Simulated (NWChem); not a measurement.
## Single-point calculation, with input and output: C₂H₈Si

C₂H₈Si, SMILES C[SiH2]C, computed with PBE0/SBKJC-VDZ, RKS, core potentials SBKJC-VDZ (NWChem 7.3.0).

The geometry comes from this level: PBE0-D4/def2-TZVP.

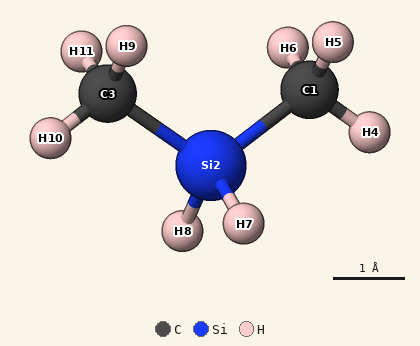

*The structure (ball-and-stick view, seen at a tilt; atoms are numbered from 1 in the order of the input).*

Bond lengths as drawn: C–H 1.09 Å, C–Si 1.87 Å and H–Si 1.49 Å.

### Input file
```
start m1
title "C2H8Si PBE0"
memory total 2200 mb
charge 0

geometry units angstrom noautosym nocenter noautoz
C    -1.050200    0.967200   -0.661200
Si   -0.309200   -0.653200   -0.087600
C     1.346600   -0.392300    0.745700
H    -2.015800    0.806900   -1.146100
H    -0.391700    1.464600   -1.377800
H    -1.204900    1.644900    0.182100
H    -0.139900   -1.564200   -1.256100
H    -1.245100   -1.319300    0.863300
H     2.058200    0.075200    0.060400
H     1.772600   -1.342000    1.077400
H     1.244800    0.255200    1.620300
end

basis spherical bse
* library SBKJC-VDZ
end

ecp bse
C library SBKJC-VDZ
Si library SBKJC-VDZ
end

dft
xc pbe0
grid fine
convergence energy 1e-08
iterations 100
mulliken
noprint "final vectors analysis"
end

task dft
```

Run on 1 thread of Intel Xeon @ 2.50GHz (Skylake/Cascade Lake), 12 GiB of memory available, shared host.

Launched with:
```bash
nwchem m1.nw > m1.out
```

### The program's output
```
Northwest Computational Chemistry Package (NWChem) 7.3.0
             --------------------------------------------------------

           Job information
           ---------------

    nwchem branch   = 7.3.0
    use scalapack   = T
    input           = m1.nw
    prefix          = m1.
    data base       = ./m1.db
    status          = startup
    nproc           =        1

           Memory information
           ------------------

    heap     =     72089598 doubles =      550.0 Mbytes
    stack    =     72089595 doubles =      550.0 Mbytes
    global   =    144179200 doubles =     1100.0 Mbytes (distinct from heap & stack)
    total    =    288358393 doubles =     2200.0 Mbytes
    verify   = yes
    hardfail = no

           Directory information
           ---------------------

  0 permanent = .
  0 scratch   = .

                                NWChem Input Module
                                -------------------

                                    C2H8Si PBE0
                                    -----------

 Scaling coordinates for geometry "geometry" by  1.889725989
 (inverse scale =  0.529177249)

                             Geometry "geometry" -> ""
                             -------------------------

 Output coordinates in angstroms (scale by  1.889725989 to convert to a.u.)

  No.       Tag          Charge          X              Y              Z
 ---- ---------------- ---------- -------------- -------------- --------------
    1 C                    6.0000    -1.05020000     0.96720000    -0.66120000
    2 Si                  14.0000    -0.30920000    -0.65320000    -0.08760000
    3 C                    6.0000     1.34660000    -0.39230000     0.74570000
    4 H                    1.0000    -2.01580000     0.80690000    -1.14610000
    5 H                    1.0000    -0.39170000     1.46460000    -1.37780000
    6 H                    1.0000    -1.20490000     1.64490000     0.18210000
    7 H                    1.0000    -0.13990000    -1.56420000    -1.25610000
    8 H                    1.0000    -1.24510000    -1.31930000     0.86330000
    9 H                    1.0000     2.05820000     0.07520000     0.06040000
   10 H                    1.0000     1.77260000    -1.34200000     1.07740000
   11 H                    1.0000     1.24480000     0.25520000     1.62030000

      Atomic Mass
      -----------

      C                 12.000000
      Si                27.976930
      H                  1.007825

 Effective nuclear repulsion energy (a.u.)     114.1585124896

            Nuclear Dipole moment (a.u.)
            ----------------------------
        X                 Y               Z
 ---------------- ---------------- ----------------
    -4.6717805890   -10.7224942318    -1.3150603155

            XYZ format geometry
            -------------------
    11
 geometry
 C                    -1.05020000     0.96720000    -0.66120000
 Si                   -0.30920000    -0.65320000    -0.08760000
 C                     1.34660000    -0.39230000     0.74570000
 H                    -2.01580000     0.80690000    -1.14610000
 H                    -0.39170000     1.46460000    -1.37780000
 H                    -1.20490000     1.64490000     0.18210000
 H                    -0.13990000    -1.56420000    -1.25610000
 H                    -1.24510000    -1.31930000     0.86330000
 H                     2.05820000     0.07520000     0.06040000
 H                     1.77260000    -1.34200000     1.07740000
 H                     1.24480000     0.25520000     1.62030000

 ==============================================================================
                                internuclear distances
 ------------------------------------------------------------------------------
       center one      |      center two      | atomic units |  angstroms
 ------------------------------------------------------------------------------
    2 Si               |   1 C                |     3.53727  |     1.87184
    3 C                |   2 Si               |     3.53744  |     1.87193
    4 H                |   1 C                |     2.06422  |     1.09234
    5 H                |   1 C                |     2.06538  |     1.09295
    6 H                |   1 C                |     2.06522  |     1.09287
    7 H                |   2 Si               |     2.81815  |     1.49130
    8 H                |   2 Si               |     2.81804  |     1.49124
    9 H                |   3 C                |     2.06540  |     1.09296
   10 H                |   3 C                |     2.06442  |     1.09244
   11 H                |   3 C                |     2.06538  |     1.09295
 ------------------------------------------------------------------------------
                         number of included internuclear distances:         10
 ==============================================================================

 ==============================================================================
                                 internuclear angles
 ------------------------------------------------------------------------------
        center 1       |       center 2       |       center 3       |  degrees
 ------------------------------------------------------------------------------
    2 Si               |   1 C                |   4 H                |   111.03
    2 Si               |   1 C                |   5 H                |   110.88
    2 Si               |   1 C                |   6 H                |   110.88
    4 H                |   1 C                |   5 H                |   107.96
    4 H                |   1 C                |   6 H                |   107.96
    5 H                |   1 C                |   6 H                |   108.00
    1 C                |   2 Si               |   3 C                |   111.46
    1 C                |   2 Si               |   7 H                |   109.49
    1 C                |   2 Si               |   8 H                |   109.49
    3 C                |   2 Si               |   7 H                |   109.48
    3 C                |   2 Si               |   8 H                |   109.48
    7 H                |   2 Si               |   8 H                |   107.34
    2 Si               |   3 C                |   9 H                |   110.88
    2 Si               |   3 C                |  10 H                |   111.03
    2 Si               |   3 C                |  11 H                |   110.88
    9 H                |   3 C                |  10 H                |   107.96
    9 H                |   3 C                |  11 H                |   108.00
   10 H                |   3 C                |  11 H                |   107.96
 ------------------------------------------------------------------------------
                            number of included internuclear angles:         18
 ==============================================================================

 Summary of "ao basis" -> "" (spherical)
 ------------------------------------------------------------------------------
       Tag                 Description            Shells   Functions and Types
 ---------------- ------------------------------  ------  ---------------------
 *                         SBKJC-VDZ                  on all atoms

                 ECP       "ecp basis" -> "" (cartesian)
                -----
  [basis functions not shown]

                                 NWChem DFT Module
                                 -----------------

                                    C2H8Si PBE0

                      Basis "ao basis" -> "ao basis" (spherical)
                      -----
  [basis functions not shown]

 Summary of "ao basis" -> "ao basis" (spherical)
 ------------------------------------------------------------------------------
       Tag                 Description            Shells   Functions and Types
 ---------------- ------------------------------  ------  ---------------------
 C                         SBKJC-VDZ                 4        8   2s2p
 Si                        SBKJC-VDZ                 4        8   2s2p
 H                         SBKJC-VDZ                 2        2   2s

 Summary of "ao basis" -> "ao basis" (spherical)
 ------------------------------------------------------------------------------
       Tag                 Description            Shells   Functions and Types
 ---------------- ------------------------------  ------  ---------------------
 C                         SBKJC-VDZ                 4        8   2s2p
 Si                        SBKJC-VDZ                 4        8   2s2p
 H                         SBKJC-VDZ                 2        2   2s

  Caching 1-el integrals
  itol2e modified to match energy
  convergence criterion.
  tol_rho modified to match energy
  convergence criterion.

            General Information
            -------------------
          SCF calculation type: DFT
          Wavefunction type:  closed shell.
          No. of atoms     :    11
          No. of electrons :    20
           Alpha electrons :    10
            Beta electrons :    10
          Charge           :     0
          Spin multiplicity:     1
          Use of symmetry is: off; symmetry adaption is: off
          Maximum number of iterations: 100
          AO basis - number of functions:    40
                     number of shells:    28
          Convergence on energy requested:  1.00D-08
          Convergence on density requested:  1.00D-05
          Convergence on gradient requested:  5.00D-04

              XC Information
              --------------
                         PBE0 Method XC Functional
                     Hartree-Fock (Exact) Exchange  0.250
          PerdewBurkeErnzerhof Exchange Functional  0.750
            Perdew 1991 LDA Correlation Functional  1.000 local
           PerdewBurkeErnz. Correlation Functional  1.000 non-local

             Grid Information
             ----------------
          Grid used for XC integration:  fine
          Radial quadrature: Mura-Knowles
          Angular quadrature: Lebedev.
          Tag              B.-S. Rad. Rad. Pts. Rad. Cut. Ang. Pts.
          ---              ---------- --------- --------- ---------
          C                   0.70       70          10.0       590
          Si                  1.10      123           8.0       770
          H                   0.35       60          11.0       590
          Grid pruning is: on
          Number of quadrature shells:   743
          Spatial weights used:  Erf1

          Convergence Information
          -----------------------
          Convergence aids based upon iterative change in
          total energy or number of iterations.
          Levelshifting, if invoked, occurs when the
          HOMO/LUMO gap drops below (HL_TOL):  1.00D-02
          DIIS, if invoked, will attempt to extrapolate
          using up to (NFOCK): 10 stored Fock matrices.

                    Damping( 0%)  Levelshifting(0.5)       DIIS
                  --------------- ------------------- ---------------
          dE  on:    start            ASAP                start
          dE off:    2 iters        100 iters           100 iters

      Screening Tolerance Information
      -------------------------------
          Density screening/tol_rho:  1.00D-11
          AO Gaussian exp screening on grid/accAOfunc:  18
          CD Gaussian exp screening on grid/accCDfunc:  20
          XC Gaussian exp screening on grid/accXCfunc:  20
          Schwarz screening/accCoul:  1.00D-09

      Superposition of Atomic Density Guess
      -------------------------------------

 Sum of atomic energies:         -19.97851861

      Non-variational initial energy
      ------------------------------

 Total energy =     -18.892504
 1-e energy   =    -110.216151
 2-e energy   =      48.072198
 HOMO         =      -0.378327
 LUMO         =       0.084611

   Time after variat. SCF:      0.2

     ---------------------------------------------
      Total Density - Mulliken Population Analysis
     ---------------------------------------------

    Atom       Charge   Shell Charges
 -----------   ------   -------------------------------------------------------
    1 C    4     4.87   1.21  2.82  0.10  0.74
    2 Si   4     3.55   1.18  1.85  0.29  0.23
    3 C    4     4.87   1.21  2.82  0.10  0.74
    4 H    1     0.76   0.40  0.36
    5 H    1     0.76   0.40  0.36
    6 H    1     0.76   0.40  0.36
    7 H    1     1.07   0.41  0.67
    8 H    1     1.07   0.41  0.67
    9 H    1     0.76   0.40  0.36
   10 H    1     0.76   0.40  0.36
   11 H    1     0.76   0.40  0.36
   Time prior to 1st pass:      0.2

 Grid_pts file          = ./m1.gridpts.0
 Record size in doubles =  12289        No. of grid_pts per rec  =   3070
 Max. records in memory =    206        Max. recs in file   = *********

           Memory utilization after 1st SCF pass:
           Heap Space remaining (MW):       36.00            35997102
          Stack Space remaining (MW):       72.09            72089084

   convergence    iter        energy       DeltaE   RMS-Dens  Diis-err    time
 ---------------- ----- ----------------- --------- --------- ---------  ------
 d= 0,ls=0.0,diis     1    -19.9001226770 -6.32D+01  1.05D-02  1.06D-01     1.8
 d= 0,ls=0.0,diis     2    -19.9141840587 -1.41D-02  4.27D-03  2.38D-02     2.7
 d= 0,ls=0.0,diis     3    -19.9169743030 -2.79D-03  1.53D-03  5.84D-03     3.8
 d= 0,ls=0.0,diis     4    -19.9178616904 -8.87D-04  1.48D-04  1.22D-05     4.9
 d= 0,ls=0.0,diis     5    -19.9178644003 -2.71D-06  2.88D-05  6.35D-07     6.0
 d= 0,ls=0.0,diis     6    -19.9178645483 -1.48D-07  1.21D-06  4.82D-10     7.4
 d= 0,ls=0.0,diis     7    -19.9178645485 -1.24D-10  1.69D-07  1.30D-11     8.9

         Total DFT energy =      -19.917864548451
      One electron energy =     -113.036254937059
           Coulomb energy =       57.412838659418
    Exchange-Corr. energy =       -7.545896967202
 Nuclear repulsion energy =       43.251448696392

 Numeric. integr. density =       20.000000720195

     Total iterative time =      8.7s

     ---------------------------------------------
      Total Density - Mulliken Population Analysis
     ---------------------------------------------

    Atom       Charge   Shell Charges
 -----------   ------   -------------------------------------------------------
    1 C    4     4.62   1.15  2.77  0.03  0.67
    2 Si   4     3.71   1.19  2.11  0.23  0.18
    3 C    4     4.62   1.15  2.77  0.03  0.67
    4 H    1     0.82   0.45  0.37
    5 H    1     0.82   0.45  0.37
    6 H    1     0.82   0.45  0.37
    7 H    1     1.07   0.43  0.65
    8 H    1     1.07   0.43  0.65
    9 H    1     0.82   0.45  0.37
   10 H    1     0.82   0.45  0.37
   11 H    1     0.82   0.45  0.37

     -------------------------------------------
      Total Density - Lowdin Population Analysis
     -------------------------------------------

    Atom       Charge   Shell Charges
 -----------   ------   -------------------------------------------------------
    1 C    4     4.71   0.78  2.50  0.31  1.12
    2 Si   4     3.45   0.71  1.87  0.27  0.59
    3 C    4     4.71   0.78  2.50  0.31  1.12
    4 H    1     0.84   0.45  0.39
    5 H    1     0.84   0.45  0.39
    6 H    1     0.84   0.45  0.39
    7 H    1     1.06   0.44  0.62
    8 H    1     1.06   0.44  0.62
    9 H    1     0.84   0.45  0.39
   10 H    1     0.84   0.45  0.39
   11 H    1     0.84   0.45  0.39

 center of mass
 --------------
 x =  -0.15784103 y =  -0.35737201 z =  -0.04447674

 moments of inertia (a.u.)
 ------------------
         200.140767848734          64.587421475241         -95.883430104919
          64.587421475241         268.098847748140          45.418311163711
         -95.883430104919          45.418311163711         314.457973174022

     Multipole analysis of the density
     ---------------------------------

     L   x y z        total         alpha         beta         nuclear
     -   - - -        -----         -----         ----         -------
     0   0 0 0     -0.000000    -10.000000    -10.000000     20.000000

     1   1 0 0      0.120131      0.034554      0.034554      0.051023
     1   0 1 0      0.247477      0.399544      0.399544     -0.551611
     1   0 0 1      0.034084      0.006554      0.006554      0.020976

     2   2 0 0    -20.801530    -60.777338    -60.777338    100.753146
     2   1 1 0     -0.416271     16.924548     16.924548    -34.265366
     2   1 0 1      0.120867    -22.589093    -22.589093     45.299054
     2   0 2 0    -21.408696    -42.174421    -42.174421     62.940146
     2   0 1 1     -0.164017     11.246278     11.246278    -22.656573
     2   0 0 2    -20.860052    -34.287654    -34.287654     47.715256

 Task  times  cpu:        8.9s     wall:        8.9s
 Total times  cpu:        8.9s     wall:        8.9s
```

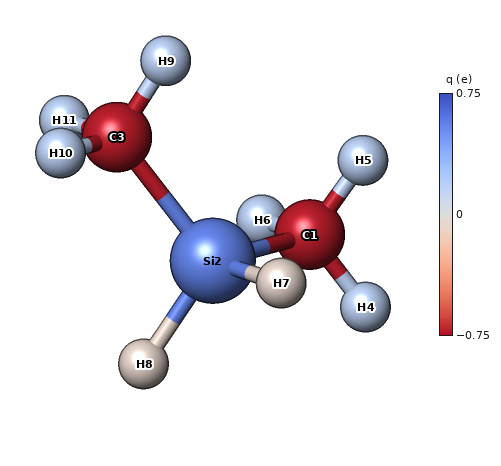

*Löwdin charges, as the colour of each atom (ball-and-stick view, seen at a tilt; atoms are numbered from 1 in the order of the input).*

By element: C −0.71, Si +0.55 and H −0.06 to +0.16 e.

### Summary

| quantity | value |
| --- | --- |
| outcome | converged |
| total energy | −19.917865 hartree |
| basis functions | 40 |
| dipole moment | 0.70 D |
| wall time | 9.6 s |
| peak memory | 0.12 GiB |
